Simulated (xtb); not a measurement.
# GFN2-xTB run of C2N2 (SMILES [C-]#[N+][N+]#[C-])

Aim: the vertical ionisation energy of C2N2 at GFN2-xTB, from 2 runs. 

Program for the calculation: xtb 6.7.1.

8 further runs of the same task are left out: 8 set aside as unsound or not needed.

## (1) The structure to begin with

C2N2 has 4 atoms, charge 0, and is taken as a singlet. As SMILES, `[C-]#[N+][N+]#[C-]`. Geometry: relaxed at GFN2-xTB.

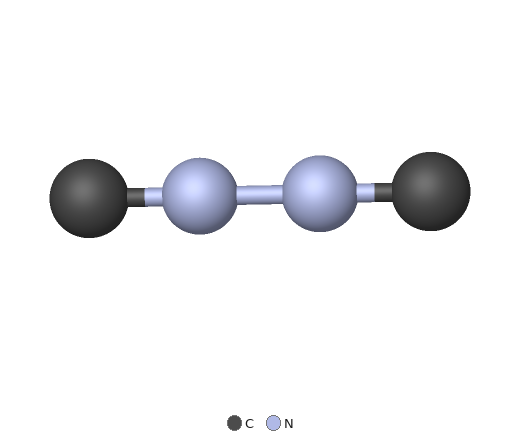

The structure, seen from a chosen angle (carbon dark grey, nitrogen light blue).

## (2) Energy and gradient at GFN2-xTB

File xcontrol:

```
$chrg 0
$spin 0
$end
```

File start.xyz:

```xyz
4
bisisocyanide
C     -0.60979     1.67409     0.26445
N     -0.21436     0.58863     0.09292
N      0.21416    -0.58870    -0.09300
C      0.60998    -1.67403    -0.26437
```

Started as:

```
$ xtb start.xyz --grad -I xcontrol --json --gfn2 > xtb.out
```

The log of the run:

```text
* xtb version 6.7.1
[...]
          :  # basis functions                  16          :
[...]
          :  # electrons                        18          :
[...]
          :  Hamiltonian                  GFN2-xTB          :
[...]
          :  net charge                          0          :
          :  unpaired electrons                  0          :
[...]
   *** convergence criteria satisfied after 12 iterations ***
[...]
         ::                     SUMMARY                     ::
         :::::::::::::::::::::::::::::::::::::::::::::::::::::
         :: total energy              -9.938300406736 Eh    ::
         :: gradient norm              0.000327109968 Eh/a0 ::
         :: HOMO-LUMO gap              4.306150603471 eV    ::
         ::.................................................::
         :: SCC energy               -10.134683716252 Eh    ::
         :: -> isotropic ES           -0.020782830423 Eh    ::
         :: -> anisotropic ES          0.002146539316 Eh    ::
         :: -> anisotropic XC          0.023604972684 Eh    ::
         :: -> dispersion             -0.001750534822 Eh    ::
         :: repulsion energy           0.196383309516 Eh    ::
         :: add. restraining           0.000000000000 Eh    ::
         :: total charge              -0.000000000000 e     ::
         :::::::::::::::::::::::::::::::::::::::::::::::::::::
[...]
         9        2.0000           -0.4621030             -12.5745 (HOMO)
        10                         -0.3038549              -8.2683 (LUMO)
[...]
     #   Z          covCN         q      C6AA      α(0)
     1   6 C        0.914    -0.125    39.462    10.515
     2   7 N        1.895     0.125    19.721     6.584
     3   7 N        1.895     0.125    19.721     6.584
     4   6 C        0.914    -0.125    39.462    10.515
[...]
     #   Z sym  total        # sym  WBO       # sym  WBO       # sym  WBO
 ---------------------------------------------------------------------------
     1   6 C    2.805 --     2 N    2.461     4 C    0.264
     2   7 N    3.708 --     1 C    2.461     3 N    1.167
     3   7 N    3.708 --     4 C    2.461     2 N    1.167
     4   6 C    2.805 --     3 N    2.461     1 C    0.264
 ---------------------------------------------------------------------------
[...]
molecular dipole:
                 x           y           z       tot (Debye)
 q only:       -0.000      -0.000      -0.000
   full:       -0.000      -0.000      -0.000       0.000
molecular quadrupole (traceless):
[...]
          | TOTAL ENERGY               -9.938300406736 Eh   |
          | GRADIENT NORM               0.000327109968 Eh/α |
          | HOMO-LUMO GAP               4.306150603471 eV   |
           -------------------------------------------------
[...]
```

Standard error:

```text
normal termination of xtb
```

Wall time 0.11 s (1 thread of AMD EPYC 7R43 (Zen 3), shared host).

## (3) The doublet cation, same level

File in.coord:

```
$coord angs
    -0.6097900     1.6740900     0.2644500  C
    -0.2143600     0.5886300     0.0929200  N
     0.2141600    -0.5887000    -0.0930000  N
     0.6099800    -1.6740300    -0.2643700  C
$end
```

Started as:

```
$ xtb in.coord --chrg 1 -u 1 --grad --gfn2 --parallel 1 | tee in.out
```

The log of the run:

```text
* xtb version 6.7.1
[...]
          :  # basis functions                  16          :
[...]
          :  # electrons                        17          :
[...]
          :  Hamiltonian                  GFN2-xTB          :
[...]
          :  net charge                          1          :
          :  unpaired electrons                  1          :
[...]
   *** convergence criteria satisfied after 13 iterations ***
[...]
         ::                     SUMMARY                     ::
         :::::::::::::::::::::::::::::::::::::::::::::::::::::
         :: total energy              -9.327546710722 Eh    ::
         :: gradient norm              0.073662772509 Eh/a0 ::
         :: HOMO-LUMO gap              3.633712485476 eV    ::
         ::.................................................::
         :: SCC energy                -9.523930020238 Eh    ::
         :: -> isotropic ES            0.174773991521 Eh    ::
         :: -> anisotropic ES         -0.019188741539 Eh    ::
         :: -> anisotropic XC          0.032177796948 Eh    ::
         :: -> dispersion             -0.001418259568 Eh    ::
         :: repulsion energy           0.196383309516 Eh    ::
         :: add. restraining           0.000000000000 Eh    ::
         :: total charge               1.000000000000 e     ::
         :::::::::::::::::::::::::::::::::::::::::::::::::::::
[...]
         9        1.0000           -0.7583728             -20.6364 (HOMO)
        10                         -0.6248364             -17.0027 (LUMO)
[...]
     #   Z          covCN         q      C6AA      α(0)
     1   6 C        0.914     0.190    30.312     9.216
     2   7 N        1.895     0.310    16.889     6.093
     3   7 N        1.895     0.310    16.889     6.093
     4   6 C        0.914     0.190    30.312     9.216
[...]
     #   Z sym  total        # sym  WBO       # sym  WBO       # sym  WBO
 ---------------------------------------------------------------------------
     1   6 C    3.282 --     2 N    2.541     4 C    0.671
     2   7 N    3.796 --     1 C    2.541     3 N    1.184
     3   7 N    3.796 --     4 C    2.541     2 N    1.184
     4   6 C    3.282 --     3 N    2.541     1 C    0.671
 ---------------------------------------------------------------------------
[...]
molecular dipole:
                 x           y           z       tot (Debye)
 q only:       -0.000      -0.000      -0.000
   full:        0.000      -0.000       0.000       0.000
molecular quadrupole (traceless):
[...]
          | TOTAL ENERGY               -9.327546710722 Eh   |
          | GRADIENT NORM               0.073662772509 Eh/α |
          | HOMO-LUMO GAP               3.633712485476 eV   |
           -------------------------------------------------
[...]
```

Standard error:

```text
normal termination of xtb
```

Run time: 0.073 s. Hardware: 1 thread of AMD EPYC 7R43 (Zen 3), shared host.

## (4) Results

At GFN2-xTB:

| quantity | value |
| --- | --- |
| singlet C2N2: total energy | -9.93830 Eh |
| singlet C2N2: dipole moment | 0.00 D |
| singlet C2N2: HOMO energy | -12.57 eV |
| singlet C2N2: LUMO energy | -8.27 eV |
| singlet C2N2: HOMO–LUMO gap | 4.31 eV |
| singlet C2N2: dispersion energy | -4.60 kJ/mol |
| singlet C2N2: largest force on an atom | 0.011 eV/Å |
| singlet C2N2: mean polarisability (D4 model) | 34.2 bohr³ |
| doublet cation: total energy | -9.32755 Eh |
| doublet cation: HOMO energy (partly filled) | -20.64 eV |
| doublet cation: LUMO energy | -17.00 eV |
| doublet cation: dispersion energy | -3.72 kJ/mol |
| doublet cation: largest force on an atom | 2.233 eV/Å |
| doublet cation: mean polarisability (D4 model) | 30.6 bohr³ |
| vertical ionisation energy (to the doublet cation) | 16.619 eV |

In words: The vertical ionisation energy comes to 16.62 eV (1604 kJ/mol). No empirical shift is applied, and without it xTB methods put this difference several eV too high. Mulliken charges (singlet C2N2) run from -0.13 on C1 to +0.13 on N2.
